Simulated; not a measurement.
# 85GeO₂–15Li₂O (mol %) glass: how the network is joined

An 85GeO₂–15Li₂O (mol %) glass at 3.54 g/cm³. 78 atoms were held at 4000 K as a melt, then quenched to 300 K at 300 K/ps, with the pair potential of Pedone and co-workers (2006). After that the atoms were relaxed with PBE in the fixed cell.

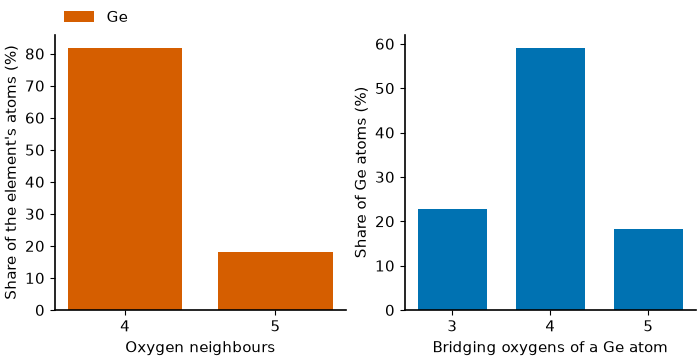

Of the 22 Ge atoms 18 have four oxygen neighbours and 4 have five. Bonds to Li aren't counted here. An oxygen bridges where it is bound to two or more Ge atoms: 43 of the 48 oxygens do, 5 hang on one such atom. On average a Ge atom has 3.95 bridging oxygens. Of the 43 pairs of neighbouring units (each a Ge atom with its oxygens), 41 share a corner and 2 an edge.

Values given without a source come from calculations.

Run time: 4.2 min on 4 threads of Arm Neoverse V1, shared host (relaxation of atoms, PBE, Li4Ge11O24, 78 atoms, k-mesh 1×1×1, cutoff 420 eV).
